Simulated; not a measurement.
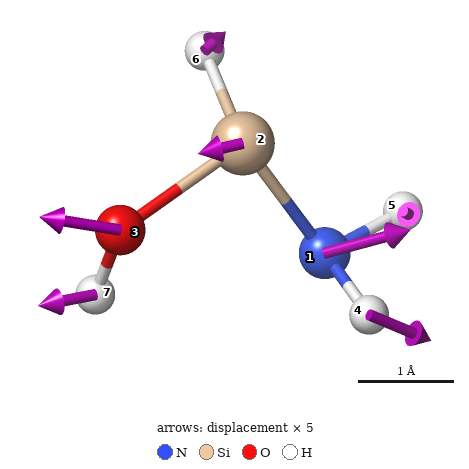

A relaxation of SiNH$_{4}$O (multiplicity 2). The starting structure is drawn; purple arrows show the displacements, 5 times their true length. The two geometries are superimposed by the best rigid fit.

The picture is a ball-and-stick view, seen at a tilt.

The run prepares the start of a later molecular dynamics calculation, from a guessed geometry.

The calculation used UKS PBE0-D4/def2-SVP. Set-up: collinear spin; force threshold 0.02 eV/Å; at most 40 steps.

> What happened in the run?

The energy falls by 55.5 kJ/mol in 7 accepted moves (8 points after the start). Largest force component: 3.4 eV/Å at the start, 0.0072 eV/Å at the end. The line search rejected the trial step at point 4 of the run, counted from 0. The largest move after the best rigid fit is that of N1, 0.21 Å. By element the largest moves are N 0.21 Å, O 0.18 Å, H 0.17 Å, Si 0.10 Å. Among the contacts that change: N1–Si2 1.651 → 1.736 Å, N1–H4 1.076 → 1.015 Å, N1–H5 1.066 → 1.015 Å, Si2–H6 1.459 → 1.508 Å. Bond angles that change, for instance: Si2–N1–H4 108.9° → 120.5°, N1–Si2–O3 98.1° → 108.8°, Si2–N1–H5 110.5° → 118.7°.

Timing: the PBE0-D4/def2-SVP relaxation behind this (7 atoms in its input) took 24 s (wall time) on one thread of AMD EPYC 7R43 (Zen 3), with a peak memory of 0.17 GiB. The command was `dft run input.yaml --threads 1 --pin off --max-ram 2048MiB --backend cpu --events-out ev --progress --plain --runs-dir out`. The host was shared, and the program was a development build.
